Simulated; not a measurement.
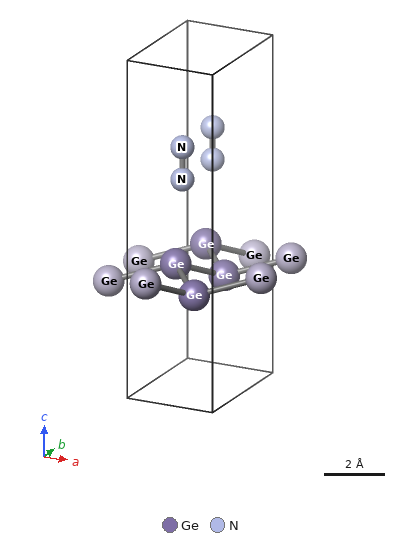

Fig. 1: The structure as given in the input (ball-and-stick view of the 1 × 2 repeat of the cell, with the vacuum cut short, seen slightly off an axis; neighbours outside the cell are drawn fainter). An atom can appear more than once, as a periodic image.

## Run report: GeN, geometry relaxation (part 1 of 3)

System: GeN (slab, 4 atoms in the cell).
Method: DFT PBE+D3(BJ), scalar-relativistic, plane waves, PAW, PAW set soft_1, no spin polarisation.

The input holds or restrains some coordinates. Forces given for the steps count only the free coordinates.

### The input
```yaml
crystal:
  lattice:
    - [4.0226895311, 0.0, 0.0]
    - [-2.0113447656, 3.4837513255, 0.0]
    - [0.0, 0.0, 17.2842610258]
  atoms:
    - { symbol: Ge, position: [0.3333333333, 0.6666666667, 0.2710130921] }
    - { symbol: Ge, position: [0.6666666667, 0.3333333333, 0.2314244152] }
    - { symbol: "N", position: [0.3333333333, 0.8888888889, 0.4283816945] }
    - { symbol: "N", position: [0.3333333333, 0.8888888889, 0.4920234086] }
basis:
  ecutwfc: 420
kpoints:
  mp_grid: { grid: [9, 9, 1] }
hamiltonian:
  xc: pbe
  pseudopotentials: { kind: paw, paw: { folder: soft_1 } }
  dispersion: d3bj
scf:
  occupations: { method: gaussian, width: 0.1 }
output:
  forces: true
  eigenvalues: true
  write_density: true
  write_potential: true
  elf: true
  volumetric_format: npy
relax:
  adjacent_minimum: "off"
  f_tol: 0.025
  max_steps: 16
  constraints: [{ sites: [0, 1] }, { sites: [2, 3], fix: xy }]
efield:
  axis: 3
  dipole_correction: true
  ramp_width: 0.04
```

Launched with:
```bash
dft run input.yaml --threads 1 --pin off --max-ram 3072MiB --backend cpu --events-out ev --progress --plain --runs-dir out
```

### The program's output
```
Engine: dft, aarch64-unknown-linux-gnu
Pseudopotentials: kind: paw
Pseudopotential: Ge, paw, valence charge 14, recommended cutoff 420 eV (normal), [file]
Pseudopotential: N, paw, valence charge 5, recommended cutoff 420 eV (normal), [file]
Functional definition: PBE
  parameter kappa = 0.804
  parameter beta = 0.06672455060314922
  exchange = pbe_x(kappa = kappa, mu = beta*pi^2/3)
  correlation = pbe_c(beta = beta)
Crystal: 4 atoms, lattice volume = 242.222 Å³
Basis set: ecut = 420 eV, 4761 PW (Γ), exchange–correlation on 54×54×240 points (8 copies of the dense FFT grid, shifted against one another)
Bands: 23, of which v1, the nominal top of the filled ones, is band 19 counted from 1 (18 counted from 0)
Symmetry: 1 space group operations
Space group: P1 (ITA 1), of the structure as read, at distance tolerance 6.2e-5 Å
k-points: 41 of 81 (time reversal used)
Non-local potential: Ge, projectors of the file, l = 0: 2, l = 1: 2, l = 2: 3, l = 3: 1
Non-local potential: N, projectors of the file, l = 0: 2, l = 1: 2, l = 2: 1
PAW form: soft (Blöchl's): semilocal exchange-correlation on the pseudo side does not see the compensation charge
PAW one-centre angular grid: Ge, 590 points (default); XC on 64 Gauss nodes
PAW one-centre angular grid: N, 110 points (default); XC on 64 Gauss nodes
Initial wavefunctions: pseudopotential atomic-orbital guess
Functional: x = pbe(κ = 0.804, μ = 0.2195149727645171), c = pbe(β = 0.06672455060314922)
SCF iter   1: F=—  HF=-9358.258897 eV  |F-HF|=—  |Δ(HF+E_count)|=         —  Δρ=4.23e-2  dr2=2.59e0  ethr=3.10e-3  p=0.000 e·Å  D=3.79e-7 V/Å  ΔV_dip=-0.00 eV  dr2_dipole=4.53e-3  V_vac-E_F(+/−)=5.52/5.52 eV  ⟨swp⟩=6.3  Hψ=4969  notcnv=0
efield: sawtooth ramp at fractional position 0.8417 (placed from the atoms, in the widest stretch of the axis that holds none; the zero of the levels goes with the place), width 0.0400; the density the first Hamiltonian is built on has a dipole p = 0.000 e·Å; the dipole correction subtracts the counter field D = 3.79e-7 V/Å, which shifts the + side's vacuum level by -0.00 eV against the − side's; the planar-averaged density in the ramp window peaks in size at 2.4e-6 e/Å³
preconditioner: auto → Resta (q_TF=auto, 2.004 Å⁻¹)  ε∞=2.2  [insulator: Δε(μ)=0.246 eV  Ē_g=8.687 eV  σ=0.100 eV  W_gap=0.92  n_scr=40 (ndim 8)  ℏωp=9.5 eV  f_vac=0.575  D(μ)=0.12/eV (n_scr^D=0)  ε∞_Penn≈2.2  vacuum switching on, ρ_ref=5.5e-3 e/Å³]
SCF iter   2: F=—  HF=-9357.472197 eV  |F-HF|=—  |Δ(HF+E_count)|=   7.87e-1  Δρ=1.85e-2  dr2=4.43e-1  ethr=3.10e-3  p=0.022 e·Å  D=1.68e-2 V/Å  ΔV_dip=-0.29 eV  dr2_dipole=4.34e-4  V_vac-E_F(+/−)=4.86/5.15 eV  ⟨swp⟩=2.7  Hψ=2046  notcnv=0
SCF iter   3: F=—  HF=-9357.337097 eV  |F-HF|=—  |Δ(HF+E_count)|=   1.35e-1  Δρ=3.03e-3  dr2=1.78e-2  ethr=1.17e-3  p=0.029 e·Å  D=2.15e-2 V/Å  ΔV_dip=-0.37 eV  dr2_dipole=1.03e-3  V_vac-E_F(+/−)=4.32/4.69 eV  ⟨swp⟩=2.5  Hψ=1563  notcnv=0
SCF iter   4: F=—  HF=-9357.340331 eV  |F-HF|=—  |Δ(HF+E_count)|=   3.23e-3  Δρ=2.62e-3  dr2=2.70e-2  ethr=4.68e-5  p=0.049 e·Å  D=3.68e-2 V/Å  ΔV_dip=-0.64 eV  dr2_dipole=6.05e-3  V_vac-E_F(+/−)=4.04/4.68 eV  ⟨swp⟩=2.0  Hψ=1985  notcnv=0
SCF iter   5: F=—  HF=-9357.335294 eV  |F-HF|=—  |Δ(HF+E_count)|=   5.04e-3  Δρ=4.78e-4  dr2=5.80e-4  ethr=4.68e-5  p=0.030 e·Å  D=2.28e-2 V/Å  ΔV_dip=-0.39 eV  dr2_dipole=9.45e-6  V_vac-E_F(+/−)=4.20/4.59 eV  ⟨swp⟩=2.0  Hψ=1517  notcnv=0
SCF iter   6: F=—  HF=-9357.335517 eV  |F-HF|=—  |Δ(HF+E_count)|=   2.23e-4  Δρ=3.58e-4  dr2=6.03e-4  ethr=1.53e-6  p=0.029 e·Å  D=2.20e-2 V/Å  ΔV_dip=-0.38 eV  dr2_dipole=9.95e-6  V_vac-E_F(+/−)=4.19/4.57 eV  ⟨swp⟩=2.0  Hψ=1722  notcnv=0
SCF iter   7: F=—  HF=-9357.335419 eV  |F-HF|=—  |Δ(HF+E_count)|=   9.81e-5  Δρ=9.99e-5  dr2=4.75e-5  ethr=1.53e-6  p=0.030 e·Å  D=2.25e-2 V/Å  ΔV_dip=-0.39 eV  dr2_dipole=3.78e-6  V_vac-E_F(+/−)=4.19/4.58 eV  ⟨swp⟩=2.0  Hψ=1517  notcnv=0
SCF iter   8: F=-9357.335411 eV  HF=-9357.335410 eV  |F-HF|=1.14e-6  |Δ(HF+E_count)|=   8.58e-6  Δρ=2.01e-5  dr2=9.44e-7  ethr=4.11e-8  p=0.029 e·Å  D=2.20e-2 V/Å  ΔV_dip=-0.38 eV  dr2_dipole=1.56e-11  V_vac-E_F(+/−)=4.19/4.57 eV  ⟨swp⟩=13.0  Hψ=9267  notcnv=0
SCF 1 converged in 8 iterations: F = -9357.335411 eV  dr2 = 9.44e-7
  greatest PAW one-centre occupation: 0.998 electrons in one spin orbital (limit 2), on the Ge atom at site 0 (counted from 0), in its partial waves of l = 2
relax step   1: F+E_penalty+E_count = -9357.33541129 eV  Δ(F+E_penalty+E_count) = +0.000e0 eV  max|allowed force component| = 6.201e-1 eV/Å  Δτ_max = 0.0000 Å  (8 SCF iters, dr2 threshold 1.56e-5 eV, accepted)
Initial density: handed on by an earlier stage of this run
Initial wavefunctions: those handed on with the density
iter 1 solved again at ethr=1.41e-3 eV; its pass at ethr=3.10e-3 eV (dr2=5.36e-1 eV) is discarded
SCF iter   1: F=—  HF=-9357.435329 eV  |F-HF|=—  |Δ(HF+E_count)|=         —  Δρ=3.15e-2  dr2=5.44e-1  ethr=1.41e-3  p=0.029 e·Å  D=2.20e-2 V/Å  ΔV_dip=-0.38 eV  dr2_dipole=6.33e-3  V_vac-E_F(+/−)=4.21/4.59 eV  ⟨swp⟩=1.0  Hψ=4433  notcnv=0
efield: sawtooth ramp at fractional position 0.8417 (handed on by an earlier solve), width 0.0400; the density the first Hamiltonian is built on has a dipole p = 0.029 e·Å; the dipole correction subtracts the counter field D = 2.20e-2 V/Å, which shifts the + side's vacuum level by -0.38 eV against the − side's; the planar-averaged density in the ramp window peaks in size at 3.2e-6 e/Å³
preconditioner: auto → LDOS  [insulator: Δε(μ)=0.182 eV  Ē_g=8.459 eV  σ=0.100 eV  W_gap=0.80  n_scr=40 (ndim 8)  ℏωp=9.5 eV  f_vac=0.608  D(μ)=0.24/eV (n_scr^D=2)  ε∞_Penn≈2.3  β→1.0]
SCF iter   2: F=—  HF=-9357.744965 eV  |F-HF|=—  |Δ(HF+E_count)|=   3.10e-1  Δρ=2.53e-2  dr2=1.81e0  ethr=1.41e-3  p=-0.055 e·Å  D=-4.12e-2 V/Å  ΔV_dip=0.71 eV  dr2_dipole=8.89e-2  V_vac-E_F(+/−)=5.20/4.49 eV  ⟨swp⟩=3.0  Hψ=1567  notcnv=0  recentre
SCF iter   3: F=—  HF=-9357.491882 eV  |F-HF|=—  |Δ(HF+E_count)|=   2.53e-1  Δρ=1.77e-2  dr2=5.56e-1  ethr=1.41e-3  p=0.057 e·Å  D=4.27e-2 V/Å  ΔV_dip=-0.74 eV  dr2_dipole=2.21e-2  V_vac-E_F(+/−)=3.82/4.55 eV  ⟨swp⟩=3.0  Hψ=2196  notcnv=0
SCF iter   4: F=—  HF=-9357.401179 eV  |F-HF|=—  |Δ(HF+E_count)|=   9.07e-2  Δρ=8.47e-4  dr2=7.30e-4  ethr=1.41e-3  p=0.023 e·Å  D=1.73e-2 V/Å  ΔV_dip=-0.30 eV  dr2_dipole=2.06e-5  V_vac-E_F(+/−)=4.25/4.55 eV  ⟨swp⟩=2.0  Hψ=1539  notcnv=0
SCF iter   5: F=—  HF=-9357.401214 eV  |F-HF|=—  |Δ(HF+E_count)|=   3.55e-5  Δρ=2.98e-4  dr2=7.49e-5  ethr=1.92e-6  p=0.021 e·Å  D=1.59e-2 V/Å  ΔV_dip=-0.27 eV  dr2_dipole=7.23e-6  V_vac-E_F(+/−)=4.26/4.53 eV  ⟨swp⟩=2.0  Hψ=1358  notcnv=0
SCF iter   6: F=-9357.401214 eV  HF=-9357.401228 eV  |F-HF|=1.46e-5  |Δ(HF+E_count)|=   1.41e-5  Δρ=7.00e-5  dr2=1.60e-5  ethr=6.33e-8  p=0.022 e·Å  D=1.67e-2 V/Å  ΔV_dip=-0.29 eV  dr2_dipole=2.68e-6  V_vac-E_F(+/−)=4.25/4.54 eV  ⟨swp⟩=13.3  Hψ=8785  notcnv=0
SCF 2 converged in 6 iterations: F = -9357.401214 eV  dr2 = 1.60e-5
relax step   2: F+E_penalty+E_count = -9357.40121357 eV  Δ(F+E_penalty+E_count) = -6.580e-2 eV  max|allowed force component| = 2.295e-1 eV/Å  Δτ_max = 0.1954 Å  (6 SCF iters, dr2 threshold 2.40e-5 eV, accepted)
iter 1 solved again at ethr=1.41e-3 eV; its pass at ethr=3.10e-3 eV (dr2=5.35e-1 eV) is discarded
SCF iter   1: F=—  HF=-9357.467206 eV  |F-HF|=—  |Δ(HF+E_count)|=         —  Δρ=3.16e-2  dr2=5.43e-1  ethr=1.41e-3  p=0.022 e·Å  D=1.67e-2 V/Å  ΔV_dip=-0.29 eV  dr2_dipole=5.64e-3  V_vac-E_F(+/−)=4.26/4.55 eV  ⟨swp⟩=1.0  Hψ=4256  notcnv=0
efield: sawtooth ramp at fractional position 0.8417 (handed on by an earlier solve), width 0.0400; the density the first Hamiltonian is built on has a dipole p = 0.022 e·Å; the dipole correction subtracts the counter field D = 1.67e-2 V/Å, which shifts the + side's vacuum level by -0.29 eV against the − side's; the planar-averaged density in the ramp window peaks in size at 3.2e-6 e/Å³
preconditioner: auto → LDOS  [insulator: Δε(μ)=0.114 eV  Ē_g=8.447 eV  σ=0.100 eV  W_gap=0.58  n_scr=40 (ndim 8)  ℏωp=9.5 eV  f_vac=0.604  D(μ)=0.40/eV (n_scr^D=2)  ε∞_Penn≈2.3  β→1.0]
SCF iter   2: F=—  HF=-9357.797990 eV  |F-HF|=—  |Δ(HF+E_count)|=   3.31e-1  Δρ=2.58e-2  dr2=1.91e0  ethr=1.41e-3  p=-0.062 e·Å  D=-4.65e-2 V/Å  ΔV_dip=0.80 eV  dr2_dipole=8.45e-2  V_vac-E_F(+/−)=5.30/4.49 eV  ⟨swp⟩=3.0  Hψ=1557  notcnv=0  recentre
SCF iter   3: F=—  HF=-9357.532934 eV  |F-HF|=—  |Δ(HF+E_count)|=   2.65e-1  Δρ=1.82e-2  dr2=5.77e-1  ethr=1.41e-3  p=0.054 e·Å  D=4.00e-2 V/Å  ΔV_dip=-0.69 eV  dr2_dipole=2.28e-2  V_vac-E_F(+/−)=3.83/4.53 eV  ⟨swp⟩=3.0  Hψ=2186  notcnv=0
SCF iter   4: F=—  HF=-9357.438589 eV  |F-HF|=—  |Δ(HF+E_count)|=   9.43e-2  Δρ=8.14e-4  dr2=5.11e-4  ethr=1.41e-3  p=0.016 e·Å  D=1.22e-2 V/Å  ΔV_dip=-0.21 eV  dr2_dipole=1.16e-7  V_vac-E_F(+/−)=4.31/4.52 eV  ⟨swp⟩=2.0  Hψ=1497  notcnv=0
SCF iter   5: F=—  HF=-9357.438604 eV  |F-HF|=—  |Δ(HF+E_count)|=   1.48e-5  Δρ=2.44e-4  dr2=3.79e-5  ethr=1.35e-6  p=0.016 e·Å  D=1.17e-2 V/Å  ΔV_dip=-0.20 eV  dr2_dipole=7.31e-7  V_vac-E_F(+/−)=4.31/4.51 eV  ⟨swp⟩=2.0  Hψ=1410  notcnv=0
iter 6 did not close the SCF: its close was put off until two iterations running show no level that it waits for move by more than its bar (scf_convergence_deferred on its scf_iter line)
SCF iter   6: F=-9357.438613 eV  HF=-9357.438615 eV  |F-HF|=2.27e-6  |Δ(HF+E_count)|=   1.15e-5  Δρ=3.91e-5  dr2=2.91e-6  ethr=8.66e-9  p=0.016 e·Å  D=1.22e-2 V/Å  ΔV_dip=-0.21 eV  dr2_dipole=4.06e-7  V_vac-E_F(+/−)=4.30/4.52 eV  ⟨swp⟩=10.4  Hψ=7645  notcnv=0
SCF iter   7: F=-9357.438614 eV  HF=-9357.438615 eV  |F-HF|=1.30e-7  |Δ(HF+E_count)|=   4.75e-7  Δρ=1.26e-5  dr2=2.99e-7  ethr=7.65e-9  p=0.016 e·Å  D=1.21e-2 V/Å  ΔV_dip=-0.21 eV  dr2_dipole=4.89e-9  V_vac-E_F(+/−)=4.31/4.51 eV  ⟨swp⟩=7.2  Hψ=6322  notcnv=0
SCF 3 converged in 7 iterations: F = -9357.438614 eV  dr2 = 2.99e-7
relax step   3: F+E_penalty+E_count = -9357.43861443 eV  Δ(F+E_penalty+E_count) = -3.740e-2 eV  max|allowed force component| = 1.569e-1 eV/Å  Δτ_max = 0.1949 Å  (7 SCF iters, dr2 threshold 3.29e-6 eV, accepted)
iter 1 solved again at ethr=1.42e-3 eV; its pass at ethr=3.10e-3 eV (dr2=5.38e-1 eV) is discarded
SCF iter   1: F=—  HF=-9357.490606 eV  |F-HF|=—  |Δ(HF+E_count)|=         —  Δρ=3.16e-2  dr2=5.46e-1  ethr=1.42e-3  p=0.016 e·Å  D=1.21e-2 V/Å  ΔV_dip=-0.21 eV  dr2_dipole=4.76e-3  V_vac-E_F(+/−)=4.31/4.52 eV  ⟨swp⟩=1.0  Hψ=4255  notcnv=0
efield: sawtooth ramp at fractional position 0.8417 (handed on by an earlier solve), width 0.0400; the density the first Hamiltonian is built on has a dipole p = 0.016 e·Å; the dipole correction subtracts the counter field D = 1.21e-2 V/Å, which shifts the + side's vacuum level by -0.21 eV against the − side's; the planar-averaged density in the ramp window peaks in size at 1.8e-6 e/Å³
preconditioner: auto → LDOS  [metal: Δε(μ)=0.071 eV  Ē_g=8.442 eV  σ=0.100 eV  W_gap=0.38  n_scr=40 (ndim 8)  ℏωp=9.5 eV  f_vac=0.601  D(μ)=0.49/eV (n_scr^D=2)  β→1.0]
SCF iter   2: F=—  HF=-9357.835799 eV  |F-HF|=—  |Δ(HF+E_count)|=   3.45e-1  Δρ=2.64e-2  dr2=2.01e0  ethr=1.42e-3  p=-0.070 e·Å  D=-5.23e-2 V/Å  ΔV_dip=0.90 eV  dr2_dipole=8.42e-2  V_vac-E_F(+/−)=5.39/4.49 eV  ⟨swp⟩=3.0  Hψ=1556  notcnv=0  recentre
SCF iter   3: F=—  HF=-9357.553575 eV  |F-HF|=—  |Δ(HF+E_count)|=   2.82e-1  Δρ=1.84e-2  dr2=5.86e-1  ethr=1.42e-3  p=0.050 e·Å  D=3.71e-2 V/Å  ΔV_dip=-0.64 eV  dr2_dipole=2.25e-2  V_vac-E_F(+/−)=3.86/4.51 eV  ⟨swp⟩=3.0  Hψ=2177  notcnv=0
SCF iter   4: F=—  HF=-9357.457410 eV  |F-HF|=—  |Δ(HF+E_count)|=   9.62e-2  Δρ=8.40e-4  dr2=5.38e-4  ethr=1.42e-3  p=0.011 e·Å  D=8.27e-3 V/Å  ΔV_dip=-0.14 eV  dr2_dipole=1.66e-6  V_vac-E_F(+/−)=4.36/4.50 eV  ⟨swp⟩=2.0  Hψ=1471  notcnv=0
SCF iter   5: F=—  HF=-9357.457442 eV  |F-HF|=—  |Δ(HF+E_count)|=   3.18e-5  Δρ=2.44e-4  dr2=3.57e-5  ethr=1.41e-6  p=0.011 e·Å  D=8.15e-3 V/Å  ΔV_dip=-0.14 eV  dr2_dipole=1.18e-7  V_vac-E_F(+/−)=4.36/4.50 eV  ⟨swp⟩=2.0  Hψ=1550  notcnv=0
iter 6 did not close the SCF: its close was put off until two iterations running show no level that it waits for move by more than its bar (scf_convergence_deferred on its scf_iter line)
SCF iter   6: F=-9357.457452 eV  HF=-9357.457453 eV  |F-HF|=1.31e-6  |Δ(HF+E_count)|=   1.11e-5  Δρ=3.77e-5  dr2=2.18e-6  ethr=8.87e-9  p=0.011 e·Å  D=8.47e-3 V/Å  ΔV_dip=-0.15 eV  dr2_dipole=6.38e-8  V_vac-E_F(+/−)=4.35/4.50 eV  ⟨swp⟩=12.7  Hψ=7083  notcnv=0
SCF iter   7: F=-9357.457453 eV  HF=-9357.457453 eV  |F-HF|=7.74e-9  |Δ(HF+E_count)|=   2.73e-7  Δρ=8.46e-6  dr2=7.79e-8  ethr=5.72e-9  p=0.011 e·Å  D=8.42e-3 V/Å  ΔV_dip=-0.15 eV  dr2_dipole=4.04e-10  V_vac-E_F(+/−)=4.35/4.50 eV  ⟨swp⟩=7.0  Hψ=5975  notcnv=0
SCF 4 converged in 7 iterations: F = -9357.457453 eV  dr2 = 7.79e-8
relax step   4: F+E_penalty+E_count = -9357.45745299 eV  Δ(F+E_penalty+E_count) = -1.884e-2 eV  max|allowed force component| = 4.000e-2 eV/Å  Δτ_max = 0.1949 Å  (7 SCF iters, dr2 threshold 3.37e-6 eV, accepted)
iter 1 solved again at ethr=1.26e-3 eV; its pass at ethr=3.10e-3 eV (dr2=4.80e-1 eV) is discarded
SCF iter   1: F=—  HF=-9357.493613 eV  |F-HF|=—  |Δ(HF+E_count)|=         —  Δρ=2.99e-2  dr2=4.85e-1  ethr=1.26e-3  p=0.011 e·Å  D=8.43e-3 V/Å  ΔV_dip=-0.15 eV  dr2_dipole=3.78e-3  V_vac-E_F(+/−)=4.35/4.50 eV  ⟨swp⟩=1.0  Hψ=4232  notcnv=0
efield: sawtooth ramp at fractional position 0.8417 (handed on by an earlier solve), width 0.0400; the density the first Hamiltonian is built on has a dipole p = 0.011 e·Å; the dipole correction subtracts the counter field D = 8.43e-3 V/Å, which shifts the + side's vacuum level by -0.15 eV against the − side's; the planar-averaged density in the ramp window peaks in size at 3.6e-6 e/Å³
preconditioner: auto → LDOS  [metal: Δε(μ)=0.045 eV  Ē_g=8.432 eV  σ=0.100 eV  W_gap=0.25  n_scr=40 (ndim 8)  ℏωp=9.5 eV  f_vac=0.600  D(μ)=0.53/eV (n_scr^D=2)  β→1.0]
SCF iter   2: F=—  HF=-9357.810054 eV  |F-HF|=—  |Δ(HF+E_count)|=   3.16e-1  Δρ=2.52e-2  dr2=1.84e0  ethr=1.26e-3  p=-0.073 e·Å  D=-5.42e-2 V/Å  ΔV_dip=0.94 eV  dr2_dipole=7.77e-2  V_vac-E_F(+/−)=5.42/4.48 eV  ⟨swp⟩=3.0  Hψ=1548  notcnv=0  recentre
SCF iter   3: F=—  HF=-9357.550902 eV  |F-HF|=—  |Δ(HF+E_count)|=   2.59e-1  Δρ=1.76e-2  dr2=5.32e-1  ethr=1.26e-3  p=0.044 e·Å  D=3.32e-2 V/Å  ΔV_dip=-0.57 eV  dr2_dipole=1.99e-2  V_vac-E_F(+/−)=3.92/4.49 eV  ⟨swp⟩=3.0  Hψ=2100  notcnv=0
SCF iter   4: F=—  HF=-9357.464436 eV  |F-HF|=—  |Δ(HF+E_count)|=   8.65e-2  Δρ=8.10e-4  dr2=4.88e-4  ethr=1.26e-3  p=0.007 e·Å  D=5.32e-3 V/Å  ΔV_dip=-0.09 eV  dr2_dipole=2.96e-6  V_vac-E_F(+/−)=4.39/4.49 eV  ⟨swp⟩=2.0  Hψ=1448  notcnv=0
SCF iter   5: F=—  HF=-9357.464471 eV  |F-HF|=—  |Δ(HF+E_count)|=   3.50e-5  Δρ=2.35e-4  dr2=3.09e-5  ethr=1.28e-6  p=0.007 e·Å  D=5.36e-3 V/Å  ΔV_dip=-0.09 eV  dr2_dipole=1.82e-7  V_vac-E_F(+/−)=4.39/4.49 eV  ⟨swp⟩=2.0  Hψ=1539  notcnv=0
SCF iter   6: F=—  HF=-9357.464500 eV  |F-HF|=—  |Δ(HF+E_count)|=   2.83e-5  Δρ=3.67e-5  dr2=1.90e-6  ethr=8.13e-8  p=0.008 e·Å  D=5.70e-3 V/Å  ΔV_dip=-0.10 eV  dr2_dipole=2.99e-8  V_vac-E_F(+/−)=4.39/4.49 eV  ⟨swp⟩=2.0  Hψ=1211  notcnv=0
SCF iter   7: F=-9357.464500 eV  HF=-9357.464500 eV  |F-HF|=8.09e-9  |Δ(HF+E_count)|=   2.26e-7  Δρ=6.53e-6  dr2=4.02e-8  ethr=2.63e-10  p=0.008 e·Å  D=5.68e-3 V/Å  ΔV_dip=-0.10 eV  dr2_dipole=4.83e-12  V_vac-E_F(+/−)=4.39/4.49 eV  ⟨swp⟩=7.8  Hψ=6364  notcnv=0
SCF 5 converged in 7 iterations: F = -9357.464500 eV  dr2 = 4.02e-8
relax step   5: F+E_penalty+E_count = -9357.46449954 eV  Δ(F+E_penalty+E_count) = -7.047e-3 eV  max|allowed force component| = 3.284e-2 eV/Å  Δτ_max = 0.1815 Å  (7 SCF iters, accepted)
```

Timing: the PBE+D3(BJ) relaxation behind this (4 atoms in its input) needed 2.8 min on one thread of Arm Neoverse V1, with a peak memory of 0.51 GiB. The host was shared, so the time is rough. The program was a development build.
